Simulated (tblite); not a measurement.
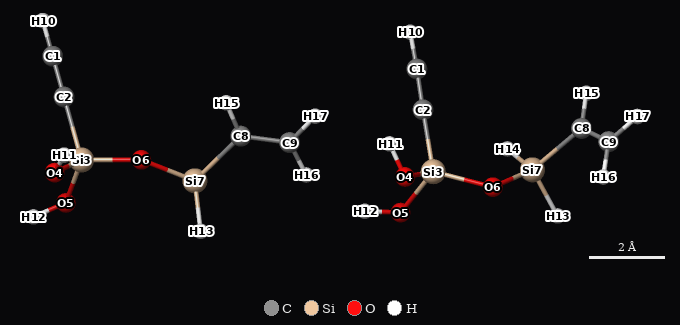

Two geometries of C4H8O3Si2, drawn at one scale. One is the start of a relaxation, the other its converged end. Style: ball-and-stick. Shown at a tilt.

All numbers below come from tblite, GFN2-xTB geometry optimisation, gas phase. 

Which geometry has the lower energy?

Answer. The left one is the relaxed one. H16 moves most after the best rigid fit: 1.89 Å. By element the largest moves are H 1.89 Å, O 0.84 Å, C 0.76 Å, Si 0.57 Å. Near-neighbour distances that change, for instance: Si3–O5 1.734 → 1.618 Å, Si3–O4 1.727 → 1.628 Å, O6–Si7 1.704 → 1.623 Å, Si3–O6 1.671 → 1.617 Å. Bond angles that change, for instance: Si3–O6–Si7 116.3° → 148.2°, Si3–O4–H11 105.8° → 119.7°, Si3–O5–H12 110.0° → 119.2°. Among other motions, groups turn about Si7–C8 by about 115°, Si3–O4 by about 75°, Si3–O6 by about 75°. The energy falls by 1.066 eV in 201 geometry steps.

The GFN2-xTB geometry optimisation behind this (17 atoms in its input) took 1.9 s of wall time on one thread of Arm Neoverse V1, with a peak memory of 0.18 GiB. The host was shared with other jobs.
